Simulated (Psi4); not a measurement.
Single-point calculation, with input and output: CClFGeN

The run: single-point calculation of CClFGeN, multiplicity 2. Method and program: MP2/def2-SVP, UHF (Psi4 1.11).

The run did not end well.

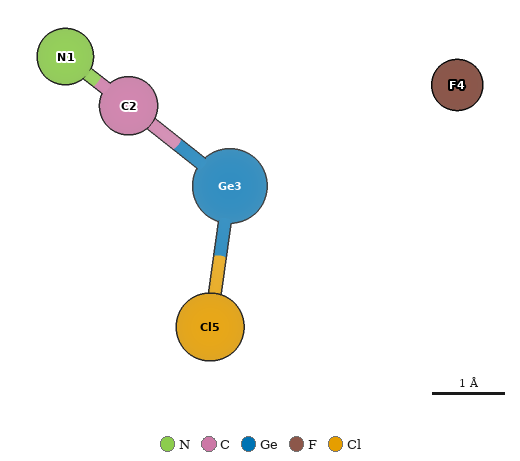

**Figure 1.** The structure as given in the input (ball-and-stick view, seen at a tilt; atoms are numbered from 1 in the order of the input). Sticks mark near contacts. Bond lengths as drawn: Cl–Ge 2.13 Å, C–Ge 1.93 Å and C–N 1.15 Å.

Outcome

| quantity | value |
| --- | --- |
| outcome | not converged |
| hardware | 1 thread of Intel Xeon @ 2.50GHz (Skylake/Cascade Lake), 160 GiB of memory available, shared host |
| wall time | 12 s |
| peak memory | 0.23 GiB |

What went wrong

The run did not converge: “psi4.driver.p4util.exceptions.SCFConvergenceError: Could not converge SCF iterations in 150 iterations.” Its last values are not results.

The input (cclfgen.py)
```python
import psi4

psi4.set_memory(1600000000)
psi4.set_num_threads(1)
psi4.core.set_output_file('run.log', False)

with open('cclfgen.xyz') as f:
    atoms = ''.join(f.readlines()[2:])
m = psi4.geometry('0 2\n' + atoms + 'symmetry c1')

options = {'basis': 'def2-SVP', 'reference': 'uhf', 'num_frozen_docc': 17, 'maxiter': 150, 'damping_percentage': 30, 'guess': 'sap', 'd_convergence': 1e-06}
psi4.set_options(options)

psi4.set_options({'reference': 'uhf', 'stability_analysis': 'follow', 'max_attempts': 5})
psi4.energy("scf")
psi4.set_options({'stability_analysis': 'none', 'guess': 'read', 'guess_mix': False})

e_tot = psi4.energy("mp2", molecule=m)
print(f'total energy {e_tot:.8f} hartree = {e_tot * 27.211386:.5f} eV')
for k, v in sorted(psi4.core.scalar_variables().items()):
    print(f'{k:45s} {v:18.10f}')
```

File cclfgen.xyz
```
5
CClFGeN
N      3.160436    -0.768672     1.628998
C      2.638336    -0.190772     0.779298
Ge     1.927436     0.691428    -0.781402
F     -1.722100    -0.343000    -0.913400
Cl     2.008136     2.794328    -0.467002
```

Launch command:
```bash
python cclfgen.py
```

The program's output
```
=> Loading Basis Set <=

    Name: DEF2-SVP
    Role: ORBITAL
    Keyword: BASIS

         ---------------------------------------------------------
                                   SCF
                              UHF Reference
                        1 Threads,   1525 MiB Core
         ---------------------------------------------------------

  ==> Geometry <==

    Molecular point group: c1
    Full point group: C1

    Geometry (in Angstrom), charge = 0, multiplicity = 2:

       Center              X                  Y                   Z               Mass
    ------------   -----------------  -----------------  -----------------  -----------------
         N            1.497581069211    -1.608589231922     2.014225665304    14.003074004430
         C            0.975481069211    -1.030689231922     1.164525665304    12.000000000000
         GE           0.264581069211    -0.148489231922    -0.396174334696    73.921177761000
         F           -3.384954930789    -1.182917231922    -0.528172334696    18.998403162730
         CL           0.345281069211     1.954410768078    -0.081774334696    34.968852682000

  Running in c1 symmetry.

  Rotational constants: A =      0.06504  B =      0.04861  C =      0.03147 [cm^-1]
  Rotational constants: A =   1949.75288  B =   1457.43101  C =    943.37248 [MHz]
  Nuclear repulsion =  345.680682166141708

  Charge       = 0
  Multiplicity = 2
  Electrons    = 71
  Nalpha       = 36
  Nbeta        = 35

  ==> Algorithm <==

  SCF Algorithm Type is DF.
  DIIS enabled.
  MOM disabled.
  Fractional occupation disabled.
  Guess Type is SAP.
  Energy threshold   = 1.00e-06
  Density threshold  = 1.00e-06
  Integral threshold = 1.00e-12

  ==> Primary Basis <==

  Basis Set: DEF2-SVP
    Blend: DEF2-SVP
    Number of shells: 38
    Number of basis functions: 92
    Number of Cartesian functions: 99
    Spherical Harmonics?: true
    Max angular momentum: 2

   => Loading Basis Set <=

    Name: (DEF2-SVP AUX)
    Role: JKFIT
    Keyword: DF_BASIS_SCF

  ==> Integral Setup <==

  DFHelper Memory: AOs need 0.039 GiB; user supplied 1.118 GiB.
  SCF_SUBTYPE=INCORE selected. In-core MEM_DF algorithm will be used.
  Using in-core AOs.

  ==> MemDFJK: Density-Fitted J/K Matrices <==

    J tasked:                   Yes
    K tasked:                   Yes
    wK tasked:                   No
    Memory [MiB]:              1144
    Algorithm:                 Core
    Schwarz Cutoff:           1E-12
    Mask sparsity (%):      13.7287
    Fitting Condition:        1E-10

   => Auxiliary Basis Set <=

  Basis Set: (DEF2-SVP AUX)
    Blend: DEF2-UNIVERSAL-JKFIT
    Number of shells: 173
    Number of basis functions: 623
    Number of Cartesian functions: 801
    Spherical Harmonics?: true
    Max angular momentum: 5

  Minimum eigenvalue in the overlap matrix is 4.1118337147E-03.
  Reciprocal condition number of the overlap matrix is 1.0748589715E-03.
    Using symmetric orthogonalization.

  ==> Pre-Iterations <==

  ==> SAP guess <==

   => Molecular Quadrature <=

    Radial Scheme          =       TREUTLER
    Pruning Scheme         =           NONE
    Nuclear Scheme         =       TREUTLER

    Blocking Scheme        =         OCTREE
    BS radius alpha        =              1
    Pruning alpha          =              1
    Radial Points          =             75
    Spherical Points       =            302
    Total Points           =         107939
    Total Blocks           =            906
    Max Points             =            256
    Max Functions          =             84
    Weights Tolerance      =       1.00E-15

   -------------------------------------------------------
    Irrep   Nso     Nmo     Nalpha   Nbeta   Ndocc  Nsocc
   -------------------------------------------------------
     A         92      92      36      35      35       1
   -------------------------------------------------------
    Total      92      92      36      35      35       1
   -------------------------------------------------------

  ==> Iterations <==

                           Total Energy        Delta E     RMS |[F,P]|

   @DF-UHF iter   1: -2720.95447275280821   -2.72095e+03   2.59766e-02 ADIIS/DIIS
   @DF-UHF iter   2: -2708.28225225148526    1.26722e+01   4.24909e-02 ADIIS/DIIS/DAMP=30%
   @DF-UHF iter   3: -2725.59412199372446   -1.73119e+01   1.42341e-02 ADIIS/DIIS/DAMP=30%
   @DF-UHF iter   4: -2719.03079860998105    6.56332e+00   1.85134e-02 ADIIS/DIIS/DAMP=30%
   @DF-UHF iter   5: -2727.89257734909506   -8.86178e+00   6.38186e-03 ADIIS/DIIS/DAMP=30%
   @DF-UHF iter   6: -2725.83564978784079    2.05693e+00   2.88938e-03 ADIIS/DIIS/DAMP=30%
   @DF-UHF iter   7: -2725.89083748459961   -5.51877e-02   1.05751e-03 ADIIS/DIIS/DAMP=30%
   @DF-UHF iter   8: -2725.83897721358971    5.18603e-02   8.73657e-04 ADIIS/DIIS/DAMP=30%
   @DF-UHF iter   9: -2725.69601914873192    1.42958e-01   1.31145e-03 ADIIS/DIIS/DAMP=30%
   @DF-UHF iter  10: -2725.83121992869292   -1.35201e-01   1.03169e-03 ADIIS/DIIS/DAMP=30%
[... 130 lines of further cycles ...]
   @DF-UHF iter 141: -2725.82947582805718    5.88220e-03   8.42647e-05 DIIS/DAMP=30%
   @DF-UHF iter 142: -2725.82822900179190    1.24683e-03   7.11029e-05 DIIS/DAMP=30%
   @DF-UHF iter 143: -2725.82944313831968   -1.21414e-03   5.87226e-05 DIIS/DAMP=30%
   @DF-UHF iter 144: -2725.82619000271598    3.25314e-03   5.05243e-05 DIIS/DAMP=30%
   @DF-UHF iter 145: -2725.82975976223679   -3.56976e-03   4.54295e-05 DIIS/DAMP=30%
   @DF-UHF iter 146: -2725.82986596630917   -1.06204e-04   4.86770e-05 DIIS/DAMP=30%
   @DF-UHF iter 147: -2725.83017790023587   -3.11934e-04   4.74197e-05 DIIS/DAMP=30%
   @DF-UHF iter 148: -2725.82987460158256    3.03299e-04   3.40180e-05 DIIS/DAMP=30%
   @DF-UHF iter 149: -2725.82990021024443   -2.56087e-05   4.75951e-05 DIIS/DAMP=30%
   @DF-UHF iter 150: -2725.82867569124346    1.22452e-03   5.49975e-05 DIIS/DAMP=30%

PsiException: Could not converge SCF iterations in 150 iterations.

  Failed to converge.
```

Standard output
```
psi4.driver.p4util.exceptions.SCFConvergenceError: Could not converge SCF iterations in 150 iterations.
```
